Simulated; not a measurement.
System: No⁺ (Z = 102, 101 electrons), configuration [Rn] 5f13 7s2 (high spin). Computed with the in-house radial solver: scalar-relativistic Kohn-Sham, r2SCAN, spin-polarised, spherical densities, finite nucleus.

Wanted: the radial probability densities P² of 5f up, 6p up and 7s up.

5f up: outer maximum at 0.779 bohr, ⟨r⟩ = 1.01 bohr, 1 node, eigenvalue −19.9 eV; 6p up: outer maximum at 1.33 bohr, ⟨r⟩ = 1.52 bohr, 4 nodes, eigenvalue −38.4 eV; 7s up: outer maximum at 2.85 bohr, ⟨r⟩ = 3.24 bohr, 6 nodes, eigenvalue −11.4 eV.

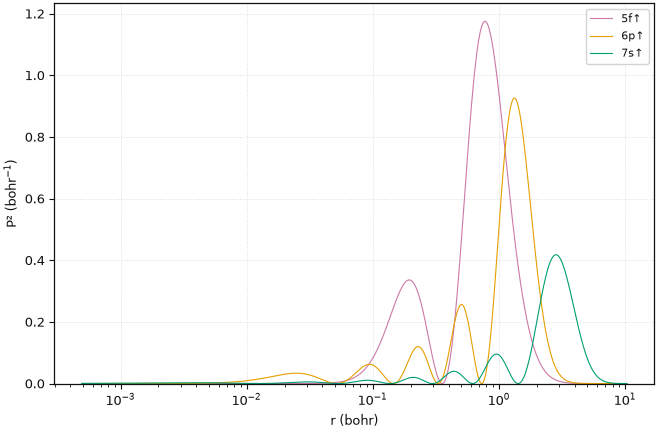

Timing: the run behind this needed 0.44 s on one thread (processor not recorded).
